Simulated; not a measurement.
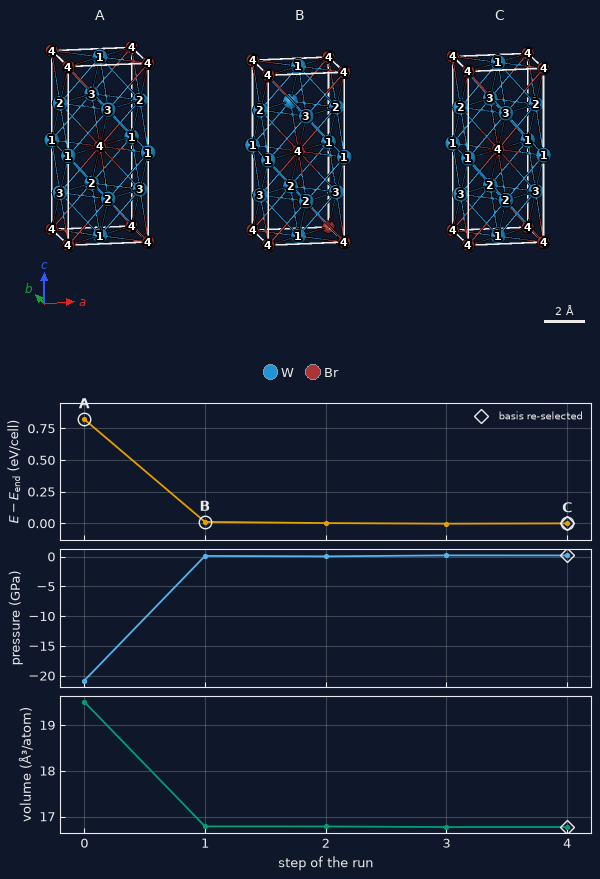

Frames of a relaxation of solid W$_{3}$Br (built on the TiAl3 (D0_22)_139 type) (coarse preliminary run), marked on the history of the run. A ball-and-stick model of the conventional cell (2 times the calculation's cell), seen slightly off an axis. Lengths and directions refer to the drawn axes.

Case: TiAl3 (D0_22) type (I4/mmm, No. 139).

Method: DFT PBE, scalar-relativistic, plane waves, PAW.

The input:
```yaml
crystal:
  lattice:
    - [-2.0592521889, 2.0592521889, 4.5998880064]
    - [2.0592521889, -2.0592521889, 4.5998880064]
    - [2.0592521889, 2.0592521889, -4.5998880064]
  atoms:
    - { symbol: W, position: [0.5, 0.5, 0.0] }
    - { symbol: W, position: [0.25, 0.75, 0.5] }
    - { symbol: W, position: [0.75, 0.25, 0.5] }
    - { symbol: Br, position: [0.0, 0.0, 0.0] }
basis:
  ecutwfc: 420
kpoints:
  mp_grid: { grid: [6, 6, 6] }
hamiltonian:
  xc: pbe
scf:
  occupations: { method: gaussian, width: 0.1 }
  lower_state_search: "off"
output:
  forces: true
  stress: true
  eigenvalues: true
relax:
  adjacent_minimum: "off"
  f_tol: 0.04
  max_steps: 70
  cell: { stress_tol: 0.4 }
```

Command:
```bash
dft run input.yaml --threads 1 --pin off --max-ram 2560MiB --backend cpu --events-out ev --progress --plain --runs-dir out
```

### What happens along the run?

Over 3 accepted moves (4 points after the start) the energy falls by 0.822 eV per cell of the calculation. All forces vanish by symmetry, so only the cell relaxes. Pressure: −20.81 GPa at the start and 0.20 GPa at the end. At 1 point the geometry stayed and the basis and grid were re-selected for the new cell (energy shift of 2.4 meV per cell of the calculation at most each time). The atoms keep their places relative to the cell (all moves are under 0.005 Å). The drawn cell changes as follows: a = b 4.119 → 3.872 Å (−6.0 %), c 9.200 → 8.948 Å (−2.7 %); the volume changes by −14.0 %. Near-neighbour distances that change, for instance: W1–Br4 2.912 → 2.738 Å, W2–W3 2.912 → 2.738 Å, W1–W2 3.087 → 2.958 Å, W2–Br4 3.087 → 2.958 Å. The space group stays I4/mmm (No. 139). Cost: 9.9 s on 1 thread of Intel(R) Xeon(R) 6975P-C (Granite Rapids) (shared host), peak memory 0.43 GiB. Energy changes below include the shifts from bases selected anew. From step 0 to 1: volume −14.0 %, energy −0.810 eV per cell of the calculation. From step 1 to 4: energy −11.6 meV per cell of the calculation.

| step | E − E(0), meV/atom | pressure, GPa | volume, Å³/atom | note |
| --- | --- | --- | --- | --- |
| 0 | 0.00 | -20.81 | 19.506 |  |
| 1 | -202.48 | 0.11 | 16.785 |  |
| 2 | -204.80 | 0.05 | 16.783 |  |
| 3 | -205.99 | 0.21 | 16.769 |  |
| 4 | -205.38 | 0.20 | 16.769 | same geometry, new basis |
